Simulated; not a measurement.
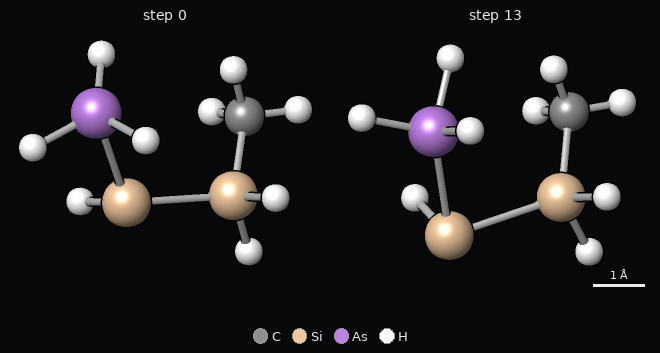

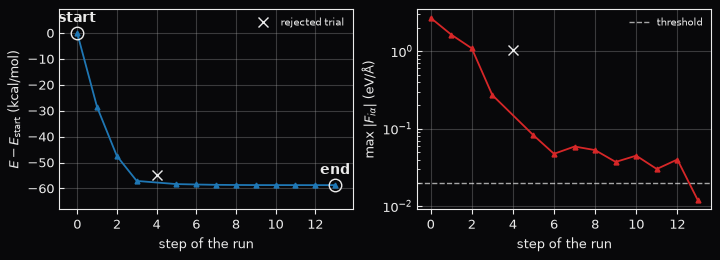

First and last geometry of a relaxation of CH9AsSi2, with the history of the run. The picture is a ball-and-stick view, seen from a free direction.

The run was meant to prepare an end point of a later path (hydrogen shift) calculation, from a guessed geometry; whether the relaxed structure still is that end point isn't judged here.

All numbers below come from an electronic-structure code, RKS revPBE-D4/def2-SVP. Settings: no spin polarisation; force threshold 0.02 eV/Å; at most 50 steps.

### Read the history and describe the run.

It converged. After 12 accepted moves (13 points after the start) the energy has fallen by 58.7 kcal/mol. The largest force component goes from 2.7 to 0.012 eV/Å. The line search rejected the trial step at point 4 of the run, counted from 0. The atom that moves furthest after the best rigid fit is a Si atom (0.66 Å). By element the largest moves are Si 0.66 Å, H 0.61 Å, As 0.43 Å, C 0.14 Å. Near-neighbour distances that change, for instance: Si–Si 2.213 → 2.406 Å, As–Si 2.309 → 2.418 Å, As–H 1.622 → 1.524 Å, C–Si 1.821 → 1.909 Å. Among the angles between lasting bonds that change: H–As–H 132.8° → 97.7°, H–As–H 127.8° → 97.4°, Si–As–H 100.4° → 128.3°.

Time and hardware: the revPBE-D4/def2-SVP relaxation behind this (13 atoms in its input) needed 76 s on 2 threads of Intel Xeon at 2.5 GHz (Skylake/Cascade Lake), with a peak memory of 0.19 GiB. The command was `dft run input.yaml --threads 2 --pin off --max-ram 3072MiB --backend cpu --events-out ev --progress --plain --runs-dir out`. The host was shared, so the time is rough. The program was a development build.
